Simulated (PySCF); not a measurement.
# C3H10BNS (SMILES CCNBSC): what the fields show

Input file:

```
{"job": {"kind": "nmr", "xc": "PBE0", "basis": "pcSseg-1"}, "charge": 0, "multiplicity": 1}
C     -2.638213    -0.009039     0.733656
C     -1.604124     0.169676    -0.374712
N     -0.559123    -0.829759    -0.294763
B      0.785439    -0.635117    -0.036480
S      1.442905     1.027140     0.216020
C      3.213960     0.668635     0.470751
H     -3.405701     0.755806     0.655023
H     -2.160179     0.074103     1.706451
H     -3.111273    -0.986933     0.661178
H     -1.133829     1.151078    -0.290242
H     -2.097269     0.103511    -1.352681
H     -0.916719    -1.766494    -0.414022
H      1.515180    -1.548947     0.015228
H      3.334265     0.020644     1.333423
H      3.619604     0.195755    -0.418337
H      3.707478     1.618885     0.645579
```

Command:

```sh
OMP_NUM_THREADS=1 python probes_run.py task.json out
```

Geometry: GFN2-xTB.

Level of theory: PySCF 2.14.0, PBE0/pcSseg-1, SCF density, gas phase, non-relativistic.

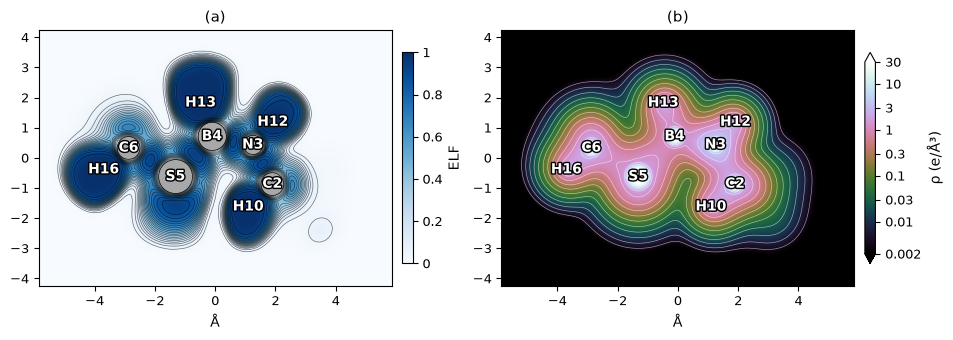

Figure 1. (a) electron localisation function; (b) electron density on the plane of atoms B4, S5 and C6. Grey discs cover the atomic cores in the ELF map.

Read the bonding off the picture.

- Atoms in the plane: C, N, B, S and H.
- B–N (1.38 Å): ρ is about 2 e/Å³ halfway; the ELF peaks at about 0.90 between the atoms: a polar covalent bond.
- C–N (1.45 Å): the density is about 1.9 e/Å³ at the midpoint; the ELF peaks at about 0.95 between the atoms (a shared electron pair).
- B–S (1.81 Å): ρ at the midpoint is about 1.2 e/Å³; the ELF peaks at about 0.95 between the atoms; localised, covalent bonding.
- C–S (1.82 Å): ρ at the midpoint is about 1.2 e/Å³; the ELF peaks at about 0.90 between the atoms (localised, covalent bonding).
- N–H (1.01 Å): ρ at the midpoint is about 2.9 e/Å³; the ELF climbs to about 1 towards the hydrogen, as it does in any bond to H: a covalent bond by its length.
- The ELF also peaks beside S5, away from the bonds: lone-pair regions.

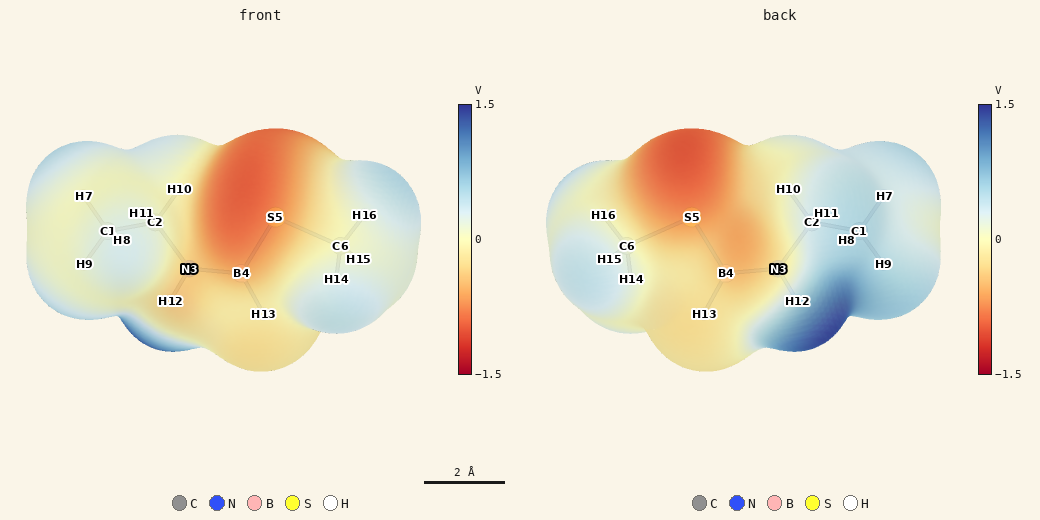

Figure 2. The electrostatic potential painted on the density surface at 0.001 e/bohr³, seen from the front and from behind; red is negative and blue positive.

Where is the surface potential most negative and most positive?

The most negative region (about −1.0 V) lies over S5, the most positive (about +1.4 V) over H12.

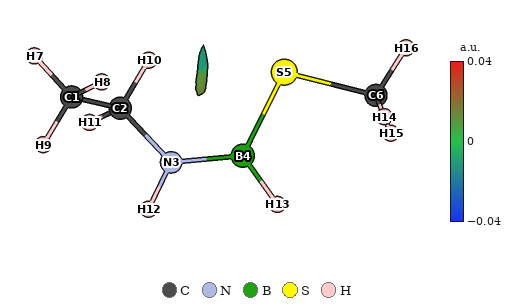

Figure 3. Non-covalent interaction (NCI) plot: the surface where the reduced density gradient is 0.5, for densities under 0.05 a.u., coloured by sign(λ₂)ρ; seen across its widest extent.

Identify the weak interactions.

Between H10 and C2 on one side and S5 and B4 on the other: a weak contact, attractive (blue-green) on one side and crowded (olive to red) on the other.

Cost: the PBE0/pcSseg-1 NMR shielding run behind this (16 atoms in its input) took 44 s of wall time on one thread of Arm Neoverse N1, with a peak memory of 0.72 GiB. The host was shared with other jobs.
